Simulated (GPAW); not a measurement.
# Charge redistribution in RhTe₂

RhTe₂, trigonal, space group P3̄m1 (No. 164), with a = 3.961 Å and c = 5.466 Å. The map shows the electron density less that of free, spherical, neutral atoms set at the same places, in a plane through a Te atom and its nearest Rh neighbour. It comes from a density by PBE in GPAW (a 450 eV cutoff and 7 × 7 × 4 k-points). The geometry is the one relaxed with PBE. Green marks more electrons than in the free atoms, pink fewer; grey discs hide the 0.65 Å about each nucleus in or near the plane. Values under −0.18 e/Å³, found near nuclei, share the last colour.

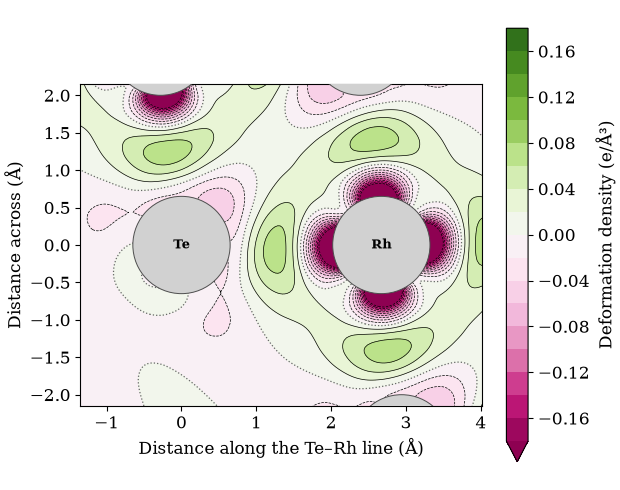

Te and Rh are 2.67 Å apart, and the deformation density between them is highest about halfway, at 0.079 e/Å³. Counted over the region closer to an atom than to any other, the charges are Rh −0.19 e and Te +0.10 e (positive where electrons were lost). In the whole cell, more than half an ångström from the nuclei, the deformation density runs from −0.692 to 0.353 e/Å³. The run says nothing on whether this crystal structure is the stable one.

Values given without a source come from calculations.

Run time: 24 s on 1 thread of Intel Xeon at 2.80GHz (Skylake/Cascade Lake), shared host (GPAW, SCF and density, PBE, Te2Rh, 3 atoms, k-mesh 7×7×4, cutoff 450 eV).
